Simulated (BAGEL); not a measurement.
# UHF/6-31G(d) (density fitting with qzvpp-jkfit, spherical functions) run of BNH2F (SMILES N[B]F)

Aim: the vertical doublet–quartet gap of BNH2F at UHF/6-31G* (density fitting with qzvpp-jkfit, spherical functions), from 2 runs. 

Program for the calculation: BAGEL 1.2.2.

1 further run of the same task is left out (set aside as unsound or not needed).

## Step 1: The system as given

BNH2F: 5 atoms, total charge 0, spin state doublet. SMILES: `N[B]F`. Geometry: relaxed at PBE0-D4/def2-TZVP. This is one conformer, not always the lowest.

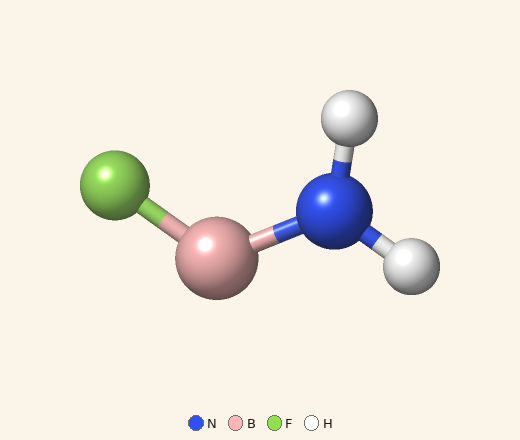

Viewed from a chosen angle; nitrogen blue, boron pink, fluorine green, hydrogen white.

## Step 2: A single-point energy at UHF/6-31G(d) (density fitting with qzvpp-jkfit, spherical functions)

calc.json

```json
{ "bagel": [

{
  "title": "molecule",
  "basis": "6-31gs.json",
  "df_basis": "qzvpp-jkfit",
  "angstrom": "true",
  "geometry": [
    { "atom": "N", "xyz": [   -0.315200,    0.284600,   -0.298300 ] },
    { "atom": "B", "xyz": [    0.256800,   -0.904700,    0.119300 ] },
    { "atom": "F", "xyz": [    1.186500,   -0.957100,    1.060600 ] },
    { "atom": "H", "xyz": [   -1.019600,    0.322000,   -1.012000 ] },
    { "atom": "H", "xyz": [   -0.058500,    1.181700,    0.088900 ] }
  ]
},
{ "title": "uhf", "nopen": 1 },
{ "title": "print", "file": "orbitals.molden", "orbitals": "true" }

]}
```

The basis set 6-31G* is read from a file made from the Basis Set Exchange's data (not shown).

Started as:

```bash
$ BAGEL_NUM_THREADS=1 BAGEL calc.json > calc.out
```

Standard output:

```text
* using 1 threads per process

  ===============================================================
  ===============================================================

  *** Geometry ***

  { "atom" : "N", "xyz" : [     -0.595642,      0.537816,     -0.563705 ] },
  { "atom" : "B", "xyz" : [      0.485282,     -1.709635,      0.225444 ] },
  { "atom" : "F", "xyz" : [      2.242160,     -1.808657,      2.004244 ] },
  { "atom" : "H", "xyz" : [     -1.926765,      0.608492,     -1.912403 ] },
  { "atom" : "H", "xyz" : [     -0.110549,      2.233089,      0.167997 ] },

  Number of auxiliary basis functions:      265

  Since a DF basis is specified, we compute 2- and 3-index integrals:
    o Being stored without compression. Storage requirement is 0.004 GB

  Number of basis functions:       46
  Number of electrons      :       23

    * METHOD: MOLECULE                             0.07

  *** Open-shell HF ***

  === Nuclear Repulsion ===
    58.8227885921

      * DIIS with orbital gradients will be used.

  === UHF iteration (6-31gs.json) ===
      0       -179.57136463          0.06612988           0.01
      1       -179.71591153          0.03792997           0.02
      2       -179.75395125          0.02088165           0.02
      3       -179.76999016          0.00185509           0.02
      4       -179.77062922          0.00059864           0.02
      5       -179.77069054          0.00021174           0.01
      6       -179.77071629          0.00006184           0.02
      7       -179.77072246          0.00001911           0.02
      8       -179.77072407          0.00000975           0.02
      9       -179.77072488          0.00000447           0.02
     10       -179.77072505          0.00000201           0.02
     11       -179.77072509          0.00000095           0.01
     12       -179.77072510          0.00000032           0.01
     13       -179.77072510          0.00000013           0.02
     14       -179.77072510          0.00000006           0.02
     15       -179.77072510          0.00000003           0.02
     16       -179.77072510          0.00000001           0.02
     17       -179.77072510          0.00000001           0.01
    * SCF iteration converged.

    * S^2 (UHF) is 0.7540

    * Permanent dipole moment:
           (    0.526691,    -0.666652,     0.444423) a.u.

    * METHOD: UHF                                  0.41

    * METHOD: PRINT                                0.00

  ===============================================================
```

Run time: 0.68 s. Hardware: 1 thread of Intel Xeon 6975P-C (Granite Rapids), shared host; peak memory 0.079 GiB.

## Step 3: The quartet

input.json

```json
{ "bagel" : [

{
  "title" : "molecule",
  "basis" : "6-31gs.json",
  "df_basis" : "qzvpp-jkfit",
  "angstrom" : true,
  "geometry" : [
    { "atom" : "N", "xyz" : [      -0.315200,       0.284600,      -0.298300 ] },
    { "atom" : "B", "xyz" : [       0.256800,      -0.904700,       0.119300 ] },
    { "atom" : "F", "xyz" : [       1.186500,      -0.957100,       1.060600 ] },
    { "atom" : "H", "xyz" : [      -1.019600,       0.322000,      -1.012000 ] },
    { "atom" : "H", "xyz" : [      -0.058500,       1.181700,       0.088900 ] }
  ]
},

{ "title" : "uhf", "nopen" : 3 },

{ "title" : "print", "file" : "orbitals.molden", "orbitals" : true }

]}
```

The basis set 6-31G* is read from a file made from the Basis Set Exchange's data (not shown).

Started as:

```bash
$ BAGEL_NUM_THREADS=1 BAGEL input.json > input.out
```

Standard output:

```text
* using 1 threads per process

  ===============================================================
  ===============================================================

  *** Geometry ***

  { "atom" : "N", "xyz" : [     -0.595642,      0.537816,     -0.563705 ] },
  { "atom" : "B", "xyz" : [      0.485282,     -1.709635,      0.225444 ] },
  { "atom" : "F", "xyz" : [      2.242160,     -1.808657,      2.004244 ] },
  { "atom" : "H", "xyz" : [     -1.926765,      0.608492,     -1.912403 ] },
  { "atom" : "H", "xyz" : [     -0.110549,      2.233089,      0.167997 ] },

  Number of auxiliary basis functions:      265

  Since a DF basis is specified, we compute 2- and 3-index integrals:
    o Being stored without compression. Storage requirement is 0.004 GB

  Number of basis functions:       46
  Number of electrons      :       23

    * METHOD: MOLECULE                             0.06

  *** Open-shell HF ***

  === Nuclear Repulsion ===
    58.8227885921

      * DIIS with orbital gradients will be used.

  === UHF iteration (6-31gs.json) ===
      0       -179.38652957          0.05376733           0.01
      1       -179.50410066          0.02937442           0.01
      2       -179.52895970          0.01691490           0.01
      3       -179.54008065          0.00191171           0.01
      4       -179.54073061          0.00044659           0.01
      5       -179.54079572          0.00016413           0.01
      6       -179.54081518          0.00003946           0.01
      7       -179.54081809          0.00001329           0.01
      8       -179.54081873          0.00000661           0.01
      9       -179.54081894          0.00000293           0.01
     10       -179.54081897          0.00000143           0.01
     11       -179.54081897          0.00000048           0.01
     12       -179.54081897          0.00000019           0.01
     13       -179.54081897          0.00000005           0.01
     14       -179.54081897          0.00000003           0.01
     15       -179.54081897          0.00000001           0.01
     16       -179.54081897          0.00000001           0.01
    * SCF iteration converged.

    * S^2 (UHF) is 3.7602

    * Permanent dipole moment:
           (    1.225257,    -2.150171,     0.950111) a.u.

    * METHOD: UHF                                  0.26

    * METHOD: PRINT                                0.00

  ===============================================================
```

It took 0.51 s on 1 thread of Intel Xeon 6975P-C (Granite Rapids), shared host; peak memory 0.079 GiB.

## Step 4: Results

At UHF/6-31G* (density fitting with qzvpp-jkfit, spherical functions):

| quantity | value |
| --- | --- |
| doublet: total energy | -179.77073 Eh |
| doublet: dipole moment | 2.44 D |
| doublet: ⟨S²⟩ | 0.754 |
| quartet: total energy | -179.54082 Eh |
| quartet: dipole moment | 6.74 D |
| quartet: ⟨S²⟩ | 3.760 |
| vertical energy of the quartet above the doublet | 6.256 eV |

What this shows: At this shape the quartet lies 6.26 eV (144 kcal/mol) above the doublet.
